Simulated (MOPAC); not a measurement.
**BCl2F (dichlorofluoroborane): PM7**

Wanted: a geometry optimisation of BCl2F (dichlorofluoroborane). 

Program for the calculation: MOPAC 23.2.5.

1 further run of the same task is left out (set aside as unsound or not needed).

## (1) The structure to begin with

BCl2F: 4 atoms, total charge 0, spin state singlet. As SMILES, `FB(Cl)Cl`. All atoms were displaced at random from a relaxed shape. The run starts from this shape.

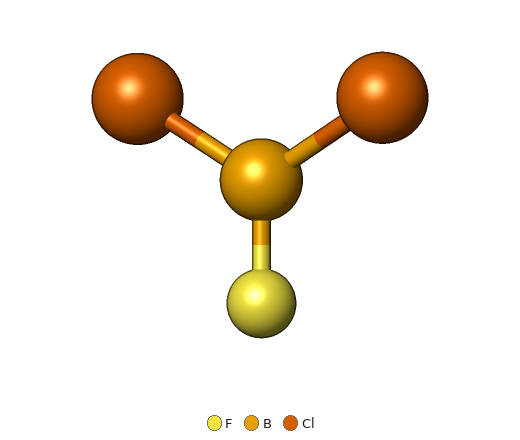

The structure, seen from a chosen angle (fluorine yellow, boron amber, chlorine orange).

## (2) A geometry optimisation at PM7

The input, mol.mop:

```
SINGLET CHARGE=0 PRECISE GNORM=0.05 DISP GRADIENTS CYCLES=300 PM7 AUX(PRECISION=6) T=10M THREADS=1


F      0.113121    -1.156907    -0.780347
B      0.009219    -0.084080    -0.055730
Cl    -1.541410     0.375876     0.583249
Cl     1.433296     0.890938     0.241556
```

On the command line:

```console
mopac mol.mop
```

mol.out:

```text
MOPAC v23.2.5
PM7 CALCULATION RESULTS

 *  PM7        - The PM7 Hamiltonian to be used
 *  SINGLET    - SPIN STATE DEFINED AS A SINGLET
 *
 *
 *
 *                 CHARGE ON SYSTEM = 0
 *
 *
 *
 *  PRECISE    - TIGHTER CRITERIA TO BE USED
 *  THREADS=1  - MULTI-THREADING NOT USED
 *  CYCLES=    - DO A MAXIMUM OF 300 STEPS
 *  GNORM      - EXIT WHEN GRADIENT NORM DROPS BELOW 0.050
 *  AUX        - OUTPUT AUXILIARY INFORMATION
 *  GRADIENTS  - ALL GRADIENTS TO BE PRINTED
 *  DISP       - PRINT DISPERSION AND HYDROGEN BOND ENERGIES
SINGLET CHARGE=0 PRECISE GNORM=0.05 DISP GRADIENTS CYCLES=300 PM7 AUX(PRECISION=6) T=10M THREADS=1

   ATOM   CHEMICAL          X               Y               Z
  NUMBER   SYMBOL      (ANGSTROMS)     (ANGSTROMS)     (ANGSTROMS)

     1       F          0.11312100  *  -1.15690700  *  -0.78034700  *
     2       B          0.00921900  *  -0.08408000  *  -0.05573000  *
     3      Cl         -1.54141000  *   0.37587600  *   0.58324900  *
     4      Cl          1.43329600  *   0.89093800  *   0.24155600  *

          CARTESIAN COORDINATES

    NO.       ATOM           X           Y           Z

     1         F          0.1131     -1.1569     -0.7803
     2         B          0.0092     -0.0841     -0.0557
     3        Cl         -1.5414      0.3759      0.5832
     4        Cl          1.4333      0.8909      0.2416

           Empirical Formula: F B Cl2  =     4 atoms

      MOLECULAR POINT GROUP   :   C2v

 SINGLET STATE CALCULATION

      RHF CALCULATION, NO. OF DOUBLY OCCUPIED LEVELS = 12

          Geometry optimization using EF

          DIAGONAL MATRIX USED AS START HESSIAN

 CYCLE:     1 TIME:   0.000 TIME LEFT: 10.00M  GRAD.:    31.436 HEAT: -153.0888
 CYCLE:     2 TIME:   0.016 TIME LEFT: 10.00M  GRAD.:    31.343 HEAT: -153.2312
 CYCLE:     3 TIME:   0.000 TIME LEFT: 10.00M  GRAD.:    11.837 HEAT: -153.4820
 CYCLE:     4 TIME:   0.008 TIME LEFT: 10.00M  GRAD.:     2.360 HEAT: -153.5614
 CYCLE:     5 TIME:   0.000 TIME LEFT: 10.00M  GRAD.:     0.852 HEAT: -153.5644
 CYCLE:     6 TIME:   0.000 TIME LEFT: 10.00M  GRAD.:     0.593 HEAT: -153.5653
 CYCLE:     7 TIME:   0.008 TIME LEFT: 10.00M  GRAD.:     0.332 HEAT: -153.5664
 CYCLE:     8 TIME:   0.000 TIME LEFT: 10.00M  GRAD.:     0.081 HEAT: -153.5665
 CYCLE:     9 TIME:   0.008 TIME LEFT: 10.00M  GRAD.:     0.029 HEAT: -153.5666

     GRADIENT =  0.02911 IS LESS THAN CUTOFF =  0.05000

 -------------------------------------------------------------------------------
 SINGLET CHARGE=0 PRECISE GNORM=0.05 DISP GRADIENTS CYCLES=300 PM7 AUX(PRECISION=6) T=10M THREADS=1

     GEOMETRY OPTIMISED USING EIGENVECTOR FOLLOWING (EF).
     SCF FIELD WAS ACHIEVED

                              PM7 CALCULATION

          FINAL HEAT OF FORMATION =       -153.56655 KCAL/MOL =    -642.52246 KJ/MOL

          TOTAL ENERGY            =     -24441.64002 KCAL/MOL = ELECTRONIC ENERGY + CORE-CORE REPULSION
          ENERGY OF ATOMS         =      24288.16972 KCAL/MOL
                              SUM =       -153.47030 KCAL/MOL
          DISPERSION ENERGY       =         -0.09626 KCAL/MOL
                              SUM =       -153.56655 KCAL/MOL = FINAL HEAT OF FORMATION

          TOTAL ENERGY            =      -1059.88983 EV
          ELECTRONIC ENERGY       =      -2176.95641 EV
          CORE-CORE REPULSION     =       1117.06659 EV
          COSMO AREA              =        103.36 SQUARE ANGSTROMS
          COSMO VOLUME            =         88.10 CUBIC ANGSTROMS

          GRADIENT NORM           =          0.02911          =       0.01456 PER ATOM
          IONIZATION POTENTIAL    =         11.726394 EV
          HOMO LUMO ENERGIES (EV) =        -11.726 -1.621
          NO. OF FILLED LEVELS    =         12
          MOLECULAR WEIGHT        =        100.7144         POINT GROUP:  C2v

          MOLECULAR DIMENSIONS (Angstroms)

            Atom       Atom       Distance
           Cl     4   Cl     3     3.00360
           Cl     3    F     1     2.14628
            B     2   Cl     3     0.00012

          SCF CALCULATIONS        =         11

          WALL-CLOCK TIME         =      0.047 SECONDS
          COMPUTATION TIME        =      0.051 SECONDS

       FINAL  POINT  AND  DERIVATIVES

   PARAMETER     ATOM    TYPE            VALUE        GRADIENT
      1          1  F    CARTESIAN X     0.114761      0.008383  KCAL/ANGSTROM
      2          1  F    CARTESIAN Y    -1.153614     -0.002062  KCAL/ANGSTROM
      3          1  F    CARTESIAN Z    -0.776575      0.005622  KCAL/ANGSTROM
      4          2  B    CARTESIAN X     0.010829     -0.017915  KCAL/ANGSTROM
      5          2  B    CARTESIAN Y    -0.064842      0.014550  KCAL/ANGSTROM
      6          2  B    CARTESIAN Z    -0.051256     -0.008527  KCAL/ANGSTROM
      7          3 Cl    CARTESIAN X    -1.525619      0.003068  KCAL/ANGSTROM
      8          3 Cl    CARTESIAN Y     0.373572     -0.005494  KCAL/ANGSTROM
      9          3 Cl    CARTESIAN Z     0.579515      0.002320  KCAL/ANGSTROM
     10          4 Cl    CARTESIAN X     1.415416      0.006462  KCAL/ANGSTROM
     11          4 Cl    CARTESIAN Y     0.880209     -0.006995  KCAL/ANGSTROM
     12          4 Cl    CARTESIAN Z     0.240058      0.000584  KCAL/ANGSTROM

   ATOM   CHEMICAL          X               Y               Z
  NUMBER   SYMBOL      (ANGSTROMS)     (ANGSTROMS)     (ANGSTROMS)

     1       F          0.11476070  *  -1.15361370  *  -0.77657497  *
     2       B          0.01082915  *  -0.06484222  *  -0.05125629  *
     3      Cl         -1.52561926  *   0.37357166  *   0.57951528  *
     4      Cl          1.41541584  *   0.88020867  *   0.24005814  *

                             CARTESIAN COORDINATES

   1    F        0.114760697    -1.153613700    -0.776574968
   2    B        0.010829154    -0.064842217    -0.051256291
   3   Cl       -1.525619261     0.373571661     0.579515276
   4   Cl        1.415415839     0.880208669     0.240058138

           Empirical Formula: F B Cl2  =     4 atoms

      MOLECULAR POINT GROUP   :   C2v

                  EIGENVALUES
 -41.28490 -26.31820 -25.74089 -17.67779 -17.23459 -16.55732 -15.56121 -13.67874
 -12.66737 -12.01913 -11.81379 -11.72639  -1.62063  -0.17931   0.36750   2.47330
  68.36566  68.38888  68.95338  69.14539  69.27640  69.28764  69.60608  69.77194
  70.11748  70.14582

              NET ATOMIC CHARGES AND DIPOLE CONTRIBUTIONS

  ATOM NO.   TYPE          CHARGE      No. of ELECS.   s-Pop       p-Pop       d-Pop
    1          F          -0.274225        7.2742     1.94112     5.33311
    2          B           0.549264        2.4507     0.70559     1.74514
    3         Cl          -0.137505        7.1375     1.98769     5.14636     0.00345
    4         Cl          -0.137533        7.1375     1.98769     5.14639     0.00345
 DIPOLE           X         Y         Z       TOTAL
 POINT-CHG.    -0.050     0.520     0.346     0.627
 HYBRID         0.037    -0.391    -0.261     0.472
 SUM           -0.013     0.129     0.085     0.155

          ATOMIC ORBITAL ELECTRON POPULATIONS

     Atom    s        px        py        pz      x^2-y^2     xz        z^2       yz        xy
    1  F   1.94112   1.94665   1.61986   1.76660
    2  B   0.70559   0.72961   0.56353   0.45200
    3 Cl   1.98769   1.43542   1.89565   1.81529   0.00068   0.00095   0.00032   0.00053   0.00098
    4 Cl   1.98769   1.52178   1.73962   1.88499   0.00069   0.00048   0.00042   0.00058   0.00129

 *                    *
 * JOB ENDED NORMALLY *
 *                    *

 TOTAL JOB TIME:             0.05 SECONDS

 == MOPAC DONE ==
```

Run time: 0.08 s. Hardware: 1 thread of Arm Neoverse N1, shared host.

Step by step:

| step | energy from the first frame kept (eV) | largest force (eV/Å) |
| --- | --- | --- |
| 0 | 0.0000 | 0.9554 |
| 1 | -0.0062 | 0.9900 |
| 2 | -0.0171 | 0.3400 |
| 3 | -0.0205 | 0.0734 |
| 4 | -0.0206 | 0.0224 |
| 5 | -0.0207 | 0.0172 |
| 6 | -0.0207 | 0.0091 |
| 7 | -0.0207 | 0.0025 |
| 8 | -0.0207 | 0.0011 |

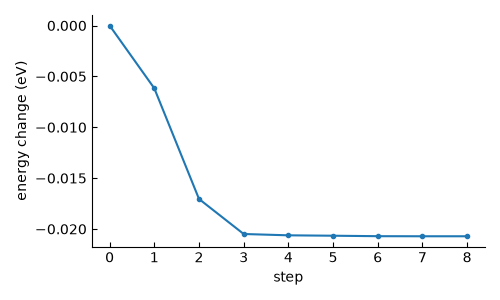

Energy along the run.

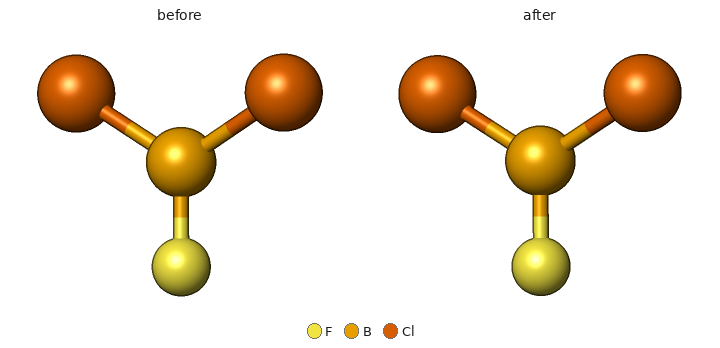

Before and after, at one scale.

After the run. Bond lengths: F1–B2 1.312 Å, B2–Cl3 1.718 Å, B2–Cl4 1.718 Å. Angles: F1–B2–Cl3 119.0°, F1–B2–Cl4 119.0°, Cl3–B2–Cl4 121.9°.

## (3) Results

At PM7:

| quantity | value |
| --- | --- |
| total energy at the end | -38.95023 Eh |
| dipole moment | 0.16 D |
| HOMO energy | -11.73 eV |
| LUMO energy | -1.62 eV |
| HOMO–LUMO gap | 10.11 eV |
| dispersion energy | -0.40 kJ/mol |
| heat of formation | -153.6 kcal/mol |

What this shows: At the final geometry: Bond lengths: F1–B2 1.312 Å, B2–Cl3 1.718 Å, B2–Cl4 1.718 Å. Angles: F1–B2–Cl3 119.0°, F1–B2–Cl4 119.0°, Cl3–B2–Cl4 121.9°. The optimisation took 8 steps and changed the energy by -0.021 eV.
